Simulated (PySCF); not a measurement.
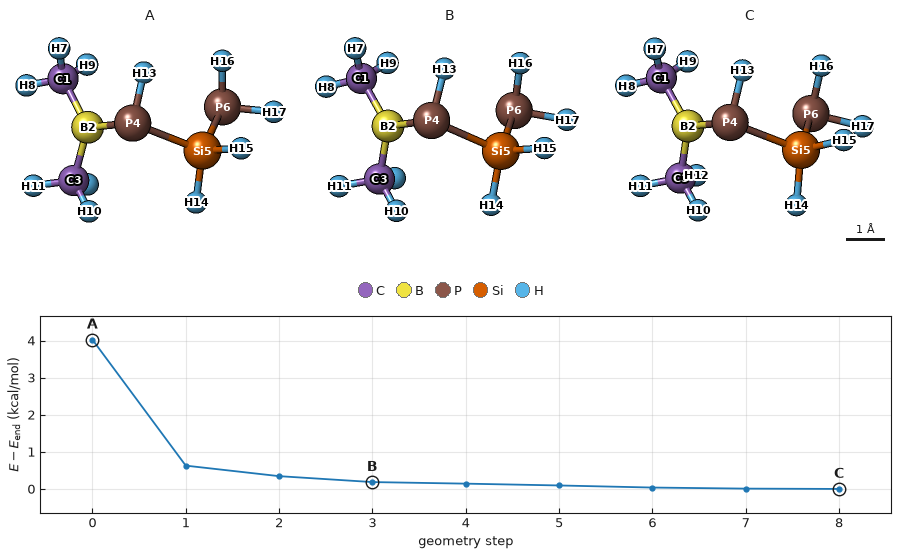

Frames of a relaxation of C2H11BP2Si, marked on the history of the run. A ball-and-stick model, seen face on.

The start comes from GFN2-xTB.

Computed with PBE0-D3(BJ)/def2-SVP geometry optimisation, gas phase in PySCF 2.14.0, density-fitted response routines. 

**What happens along the run?**

The energy falls by 4.02 kcal/mol in 8 geometry steps. The atom that moves furthest after the best rigid fit is H17 (0.60 Å). By element the largest moves are H 0.60 Å, P 0.36 Å, C 0.23 Å, Si 0.16 Å, B 0.04 Å. Near-neighbour distances that change, for instance: P6–H17 1.383 → 1.430 Å, P4–H13 1.386 → 1.428 Å, B2–P4 1.879 → 1.916 Å, Si5–H14 1.465 → 1.494 Å. Among the angles between lasting bonds that change: P4–Si5–H15 105.1° → 108.9°, P4–Si5–P6 113.0° → 109.7°, B2–C1–H9 108.6° → 105.6°. From step 0 to 3: H17 moves most (0.36 Å), energy −3.84 kcal/mol. From step 3 to 8: H17 moves most (0.24 Å), energy −0.19 kcal/mol.

The PBE0-D3(BJ)/def2-SVP geometry optimisation behind this (17 atoms in its input) took 78 s on one thread of Arm Neoverse V2, with a peak memory of 0.59 GiB. The host was shared with other jobs.
